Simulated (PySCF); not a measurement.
The calculation's input:

```
{"job": {"kind": "epr", "basis": "pcH-1"}, "charge": 0, "multiplicity": 2}
N      1.207139     1.197366     0.040939
C      1.141901    -0.019071     0.000718
O     -0.020972    -0.788443    -0.030613
C     -1.136011    -0.066117    -0.011380
O     -1.187891     1.121954     0.029044
H      2.004073    -0.696282    -0.017129
H     -2.004905    -0.744502    -0.038657
```

Run with:

```sh
OMP_NUM_THREADS=1 python probes_run.py task.json out
```

Geometry: GFN2-xTB.

Level of theory: UKS B3LYP, pcH-1 on C H N O, non-relativistic, mean-field spin-orbit, GIAO (PySCF).

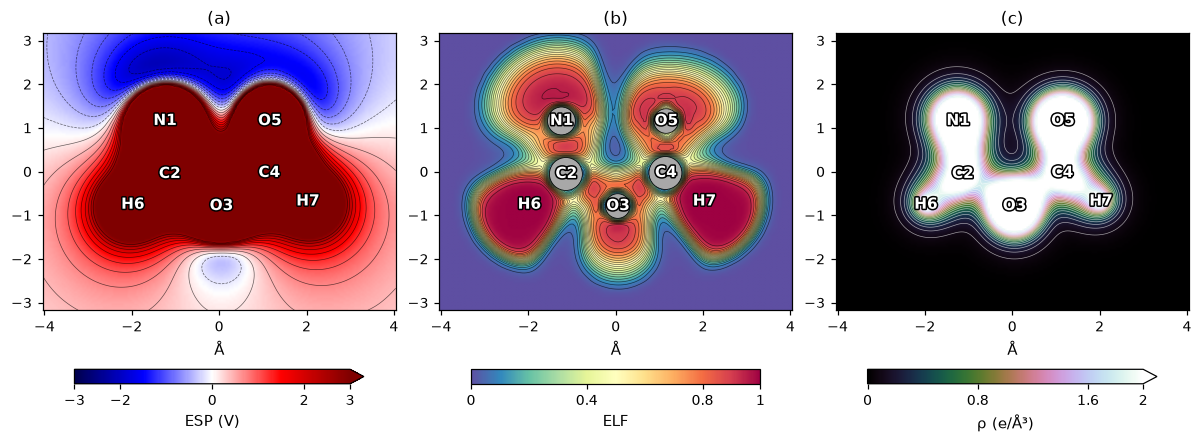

C₂H₂NO₂ (doublet). (a) electrostatic potential; (b) ELF; (c) electron density on the molecular plane. Grey discs cover the atomic cores in the ELF map.

Q: Interpret the plot.

A:
- Atoms in the plane: N, C, O and H.
- C–O (1.19 Å): ρ at the midpoint is about 3.5 e/Å³; the ELF peaks at about 0.85 between the atoms: a multiple bond.
- C–N (1.22 Å): ρ is about 3.2 e/Å³ halfway; the ELF peaks at about 0.90 between the atoms; a short, multiple covalent bond.
- C–H (1.10 Å): ρ at the midpoint is about 2 e/Å³; the ELF climbs to about 1 towards the hydrogen, as it does in any bond to H: an ordinary covalent bond to hydrogen.
- C–O (1.33 Å): the density is about 2.5 e/Å³ at the midpoint; the ELF peaks at about 0.90 between the atoms; a polar covalent bond.
- The ELF also peaks beside O3, O5 and N1, away from the bonds: non-bonding electrons, paired or unpaired.
- Outside the dense part of the molecule the potential is most negative (−2.1 V) near N1.

Cost: the PySCF run behind this (7 atoms in its input) took 32 s of wall time on one thread of Intel Xeon at 2.5 GHz, with a peak memory of 0.5 GiB. The host was shared with other jobs, which can slow a run.
